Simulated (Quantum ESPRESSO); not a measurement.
# Bands of 1T-HfS₂, 1 layer, rectangular cell along high-symmetry lines

1T-HfS₂, 1 layer, rectangular cell, a = 3.655 Å and b = 6.328 Å in the plane. These bands were calculated in Quantum ESPRESSO with the PBE functional. Dots are the computed points. Zero is the top of the valence band.

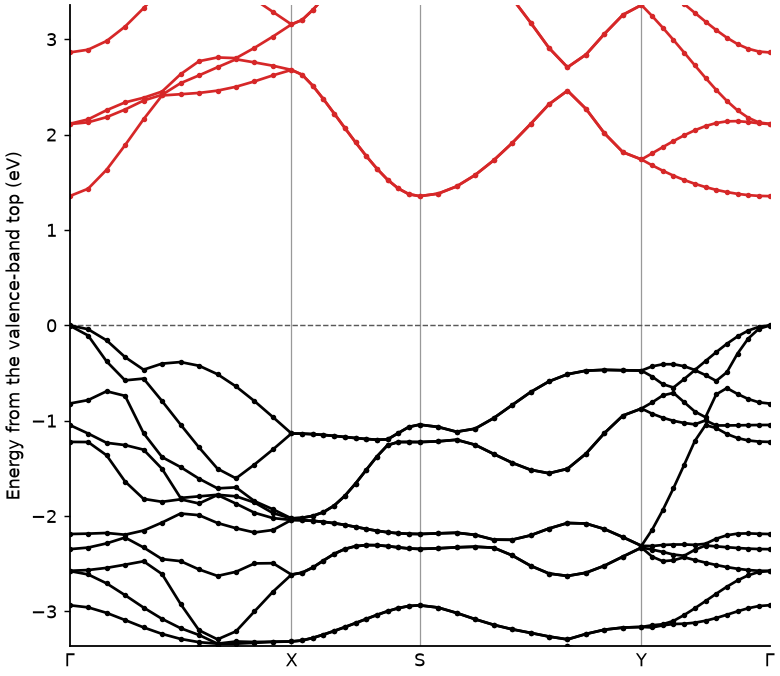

On the lines shown, the highest filled state is at Γ, the lowest empty one at Γ and S. The gap is 1.35 eV, only 1 meV less than the smallest vertical one. Gaps from PBE tend to fall short of measured ones, often by a third or more. Spin–orbit coupling is left out.

Measured cost of this study's runs, whether or not they are used above (Quantum ESPRESSO's pw.x, PBE, HfS2, 6 atoms, cutoff 40 Ry), all on 4 MPI ranks of Arm Neoverse V1, shared host:

| run | k-mesh | wall time |
| --- | --- | --- |
| SCF | 8×4×1 | 60 s |
| bands at fixed density | – | 91 s |

Each time is that of one step. Some steps read the files of earlier runs, which need not all be listed here.

[This study's Quantum ESPRESSO runs used version 7.5.]
